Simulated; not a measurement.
**Run report: ZrN3H8ClO, nudged elastic band (part 1 of 2)**

ZrN3H8ClO, computed with RKS PBE/def2-SVP.

The run did not end well. One setting was made poor on purpose. It belongs to a series of runs on one base structure; here: band between the two ends.

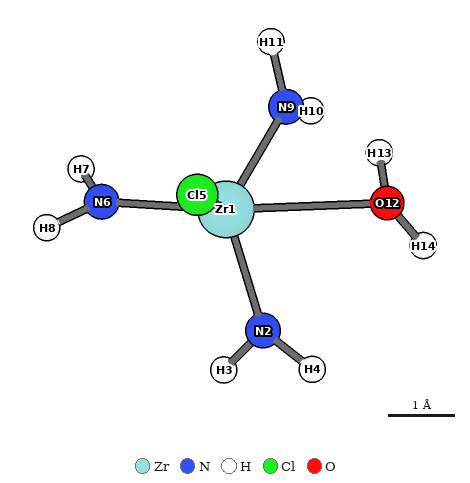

The structure as given in the input (ball-and-stick view, seen at a tilt; atoms are numbered from 1 in the order of the input). Sticks mark near contacts. Bond lengths as drawn: Cl–Zr 2.41 Å, H–N 1.03 Å, H–O 0.98 to 1.01 Å, N–Zr 2.04 to 2.11 Å and O–Zr 2.52 Å.

The input:
```yaml
crystal:
  periodic: [false, false, false]
  atoms:
    - { symbol: Zr, position_ang: [0.173417, -0.019796, 0.177906] }
    - { symbol: "N", position_ang: [-0.109578, 0.225247, 2.197091] }
    - { symbol: H, position_ang: [-0.723915, 0.93437, 2.612398] }
    - { symbol: H, position_ang: [0.533935, -0.100875, 2.92903] }
    - { symbol: Cl, position_ang: [2.299307, 0.607186, -0.768525] }
    - { symbol: "N", position_ang: [-1.040804, 1.464049, -0.524332] }
    - { symbol: H, position_ang: [-1.997571, 1.38466, -0.886358] }
    - { symbol: H, position_ang: [-0.742701, 2.441771, -0.63944] }
    - { symbol: "N", position_ang: [-0.888393, -1.694221, -0.539021] }
    - { symbol: H, position_ang: [-1.704272, -2.135478, -0.096724] }
    - { symbol: H, position_ang: [-0.925213, -1.922456, -1.541906] }
    - { symbol: O, position_ang: [1.314467, -2.118409, 0.972902] }
    - { symbol: H, position_ang: [0.552787, -2.45963, 0.411387] }
    - { symbol: H, position_ang: [1.074036, -2.373818, 1.883894] }
basis:
  gaussian: { orbitals: def2-SVP }
hamiltonian:
  xc: pbe
neb:
  order_check: false
  images: 7
  f_tol: 0.03
  max_iterations: 3
  final_atoms:
    - { symbol: Zr, position_ang: [-0.03727113, -0.57289092, 0.08296274] }
    - { symbol: "N", position_ang: [0.852787, 0.30771888, 2.26244412] }
    - { symbol: H, position_ang: [0.47074929, 1.19804749, 2.60770814] }
    - { symbol: H, position_ang: [1.87377542, 0.42183932, 2.19225197] }
    - { symbol: Cl, position_ang: [2.25336347, 0.06800438, -0.54086876] }
    - { symbol: "N", position_ang: [-1.5528512, 0.80292904, 0.10504843] }
    - { symbol: H, position_ang: [-1.58847307, 1.65990666, -0.46116035] }
    - { symbol: H, position_ang: [-2.41297666, 0.75786497, 0.66414425] }
    - { symbol: "N", position_ang: [-0.44129307, -1.53241802, -1.69514783] }
    - { symbol: H, position_ang: [-1.29034181, -1.4409541, -2.26448767] }
    - { symbol: H, position_ang: [0.21950062, -2.11930029, -2.22046318] }
    - { symbol: O, position_ang: [-0.42061, -2.02645754, 1.38490893] }
    - { symbol: H, position_ang: [-0.77614951, -2.88377632, 1.09179525] }
    - { symbol: H, position_ang: [0.66529266, -0.40791354, 2.97916596] }
  initial_path:
    images:
      - { positions_ang: [[0.173417, -0.019796, 0.177906], [-0.109578, 0.225247, 2.197091], [-0.723915, 0.93437, 2.612398], [0.533935, -0.100875, 2.92903], [2.299307, 0.607186, -0.768525], [-1.040804, 1.464049, -0.524332], [-1.997571, 1.38466, -0.886358], [-0.742701, 2.441771, -0.63944], [-0.888393, -1.694221, -0.539021], [-1.704272, -2.135478, -0.096724], [-0.925213, -1.922456, -1.541906], [1.314467, -2.118409, 0.972902], [0.552787, -2.45963, 0.411387], [1.074036, -2.373818, 1.883894]] }
      - { positions_ang: [[0.12888819, -0.01427904, 0.133552], [-0.08215603, 0.16830483, 2.28793849], [-0.76126422, 0.6300214, 2.73219801], [0.61933187, -0.00665719, 2.96911255], [2.31698451, 0.46192057, -0.78717586], [-1.04656178, 1.54733872, -0.5757646], [-2.01915378, 1.47173883, -0.91751045], [-0.69505593, 2.5120478, -0.67955261], [-0.92380238, -1.72302256, -0.58848555], [-1.66769386, -2.20960394, -0.08770575], [-0.94246737, -1.95593097, -1.59820761], [1.29866376, -2.05526763, 0.91516043], [0.58772003, -2.52046196, 0.47276959], [1.00206898, -2.07354885, 1.91197336]] }
      - { positions_ang: [[0.08435939, -0.00876209, 0.08919799], [-0.05473406, 0.11136266, 2.37878599], [-0.79861343, 0.32567279, 2.85199802], [0.70472875, 0.08756062, 3.00919509], [2.33466202, 0.31665514, -0.80582672], [-1.05231956, 1.63062844, -0.6271972], [-2.04073655, 1.55881766, -0.9486629], [-0.64741086, 2.5823246, -0.71966522], [-0.95921176, -1.75182413, -0.6379501], [-1.63111572, -2.28372988, -0.0786875], [-0.95972174, -1.98940594, -1.65450922], [1.28286052, -1.99212626, 0.85741886], [0.62265305, -2.58129391, 0.53415218], [0.93010195, -1.77327971, 1.94005272]] }
      - { positions_ang: [[0.03983058, -0.00324513, 0.04484399], [-0.02731209, 0.05442049, 2.46963348], [-0.83596265, 0.02132419, 2.97179804], [0.79012562, 0.18177843, 3.04927764], [2.35233953, 0.1713897, -0.82447758], [-1.05807734, 1.71391817, -0.6786298], [-2.06231933, 1.64589649, -0.97981535], [-0.59976579, 2.6526014, -0.75977783], [-0.99462114, -1.78062569, -0.68741465], [-1.59453758, -2.35785582, -0.06966925], [-0.97697611, -2.02288091, -1.71081082], [1.26705728, -1.92898489, 0.79967729], [0.65758608, -2.64212587, 0.59553476], [0.85813493, -1.47301056, 1.96813209]] }
      - { positions_ang: [[-0.00469823, 0.00227183, 0.00048998], [0.00010989, -0.00252168, 2.56048098], [-0.87331187, -0.28302442, 3.09159805], [0.8755225, 0.27599624, 3.08936018], [2.37001704, 0.02612427, -0.84312844], [-1.06383512, 1.79720789, -0.73006239], [-2.08390211, 1.73297532, -1.0109678], [-0.55212072, 2.7228782, -0.79989044], [-1.03003052, -1.80942725, -0.73687921], [-1.55795944, -2.43198176, -0.060651], [-0.99423047, -2.05635587, -1.76711243], [1.25125404, -1.86584352, 0.74193572], [0.6925191, -2.70295782, 0.65691735], [0.78616791, -1.17274141, 1.99621145]] }
      - { positions_ang: [[-0.01284146, -0.14151886, 0.02110817], [0.21327916, 0.07503846, 2.48597176], [-0.53729658, 0.08724356, 2.97062557], [1.12508573, 0.31245701, 2.86508313], [2.34085365, 0.0365943, -0.76756352], [-1.18608914, 1.54863817, -0.52128469], [-1.96004485, 1.71470816, -0.87351593], [-1.0173347, 2.23162489, -0.43388177], [-0.88284616, -1.74017494, -0.97644636], [-1.49105503, -2.18422485, -0.61161017], [-0.6907977, -2.07209198, -1.88045012], [0.83328803, -1.90599703, 0.90267902], [0.32535195, -2.74816245, 0.76563683], [0.7559491, -0.98153444, 2.24195008]] }
      - { positions_ang: [[-0.02098468, -0.28530955, 0.04172636], [0.42644844, 0.1525986, 2.41146255], [-0.20128129, 0.45751154, 2.84965309], [1.37464896, 0.34891778, 2.64080608], [2.31169026, 0.04706433, -0.6919986], [-1.30834316, 1.30006846, -0.31250698], [-1.83618759, 1.69644099, -0.73606407], [-1.48254869, 1.74037158, -0.0678731], [-0.73566179, -1.67092263, -1.21601352], [-1.42415062, -1.93646793, -1.16256933], [-0.38736493, -2.08782808, -1.99378781], [0.41532202, -1.94615053, 1.06342232], [-0.0418152, -2.79336707, 0.8743563], [0.72573028, -0.79032748, 2.4876887]] }
      - { positions_ang: [[-0.02912791, -0.42910024, 0.06234455], [0.63961772, 0.23015874, 2.33695333], [0.134734, 0.82777951, 2.72868061], [1.62421219, 0.38537855, 2.41652903], [2.28252687, 0.05753435, -0.61643368], [-1.43059718, 1.05149875, -0.10372928], [-1.71233033, 1.67817383, -0.59861221], [-1.94776268, 1.24911828, 0.29813557], [-0.58847743, -1.60167033, -1.45558067], [-1.35724622, -1.68871101, -1.7135285], [-0.08393216, -2.10356419, -2.1071255], [-0.00264399, -1.98630404, 1.22416563], [-0.40898236, -2.8385717, 0.98307578], [0.69551147, -0.59912051, 2.73342733]] }
      - { positions_ang: [[-0.03727113, -0.57289092, 0.08296274], [0.852787, 0.30771888, 2.26244412], [0.47074929, 1.19804749, 2.60770814], [1.87377542, 0.42183932, 2.19225197], [2.25336347, 0.06800438, -0.54086876], [-1.5528512, 0.80292904, 0.10504843], [-1.58847307, 1.65990666, -0.46116035], [-2.41297666, 0.75786497, 0.66414425], [-0.44129307, -1.53241802, -1.69514783], [-1.29034181, -1.4409541, -2.26448767], [0.21950062, -2.11930029, -2.22046318], [-0.42061, -2.02645754, 1.38490893], [-0.77614951, -2.88377632, 1.09179525], [0.66529266, -0.40791354, 2.97916596]] }
```

Launch command:
```bash
dft run input.yaml --threads 4 --pin off --max-ram 5120MiB --backend cpu --events-out ev --progress --plain --runs-dir out
```

Log:
```
Engine: dft, aarch64-unknown-linux-gnu
Functional definition: PBE
  parameter kappa = 0.804
  parameter beta = 0.06672455060314922
  exchange = pbe_x(kappa = kappa, mu = beta*pi^2/3)
  correlation = pbe_c(beta = beta)
1596 factors; their error is unknown
mean field evaluation 1: about -20407.0219 eV, gradient 1.2e2 eV
mean field evaluation 2: about -20206.3317 eV, gradient 2.9e2 eV
mean field evaluation 4: about -20432.6928 eV, gradient 3.0e1 eV
mean field evaluation 8: about -20435.0033 eV, gradient 3.3e-1 eV
mean field evaluation 16: about -20434.9422 eV, gradient 7.6e-3 eV
mean field -20434.94220808 eV, -750.9702748456 hartree, gradient 2.9e-5 eV, S^2 0.000000; 0 other end points of the search recorded, 0 dependent functions left out
the calculation of the forces begins
reference -20434.94230838 eV, -750.9702785314 hartree; 33, 33 occupied and 112, 112 virtual orbitals, 1596 factors
1596 factors; their error is unknown
mean field evaluation 32: about -20435.9622 eV, gradient 3.7e-1 eV
mean field -20435.90146575 eV, -751.0055269149 hartree, gradient 2.0e-5 eV, S^2 0.000000; 0 other end points of the search recorded, 0 dependent functions left out
[... from here on the field's lines of each further geometry are left out, up to the last ...]
NEB iter   1: max|band force component| = 1.203e2 eV/Å  barrier→ = 28.9859 eV  barrier← = 29.9451 eV  Δτ_max = 0.2000 Å  (300 SCF iters)
NEB iter   2: max|band force component| = 2.195e1 eV/Å  barrier→ = 4.5693 eV  barrier← = 5.5285 eV  Δτ_max = 0.2000 Å  (254 SCF iters)
the calculation of the forces begins
reference -20432.93608470 eV, -750.8965511713 hartree; 33, 33 occupied and 112, 112 virtual orbitals, 1596 factors
these checks for a lower state are left out or cut short: starts, cluster_reference, orbital_swaps, neighbouring_geometries, increment
1596 factors; their error is unknown
mean field -20435.42016602 eV, -750.9878394758 hartree, gradient 1.4e-5 eV, S^2 0.000000; 0 other end points of the search recorded, 0 dependent functions left out
the calculation of the forces begins
reference -20435.42026570 eV, -750.9878431391 hartree; 33, 33 occupied and 112, 112 virtual orbitals, 1596 factors
NEB iter   3: max|band force component| = 1.354e1 eV/Å  barrier→ = 2.0062 eV  barrier← = 2.9655 eV  Δτ_max = 0.2000 Å  (250 SCF iters)
```

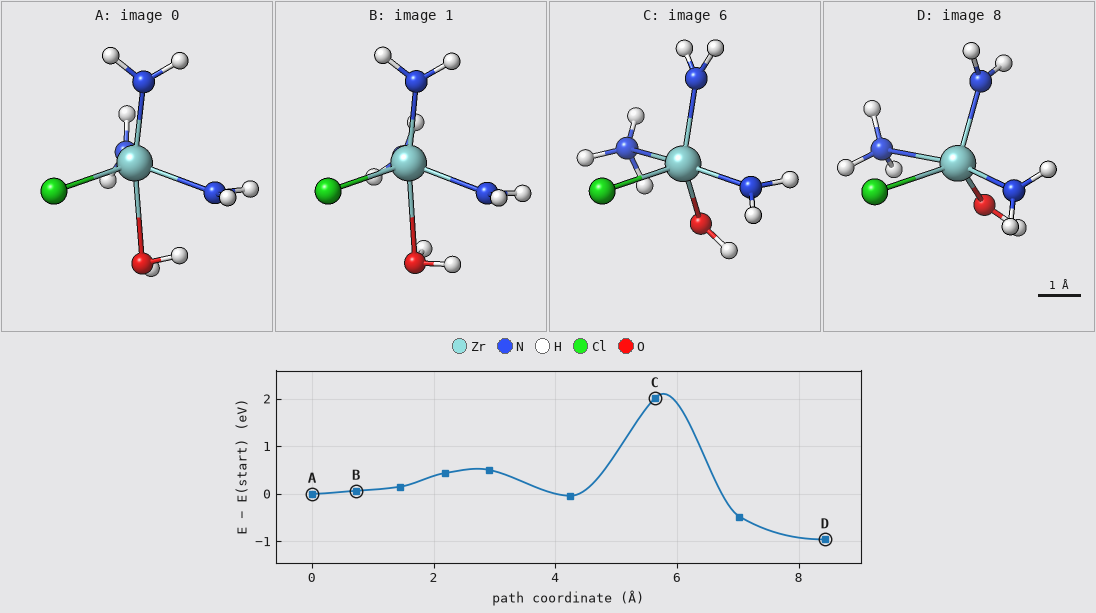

Images of the last band (counted from 0; ball-and-stick, seen at an oblique angle) above the energy along the path; the line is a cubic interpolation that uses the forces. The highest image is number 6, 2.006 eV above the start and 2.965 eV above the end; the end lies 0.959 eV below the start. A further maximum stands at image 4, 0.502 eV from the start. The path is 8.43 Å long. The band had not converged after 3 iterations.

The PBE/def2-SVP path search behind this (14 atoms in its input) lasted 47 s of wall time on 4 threads of Arm Neoverse V2, with a peak memory of 0.22 GiB. The host was shared, so the time is rough. The program was a development build.
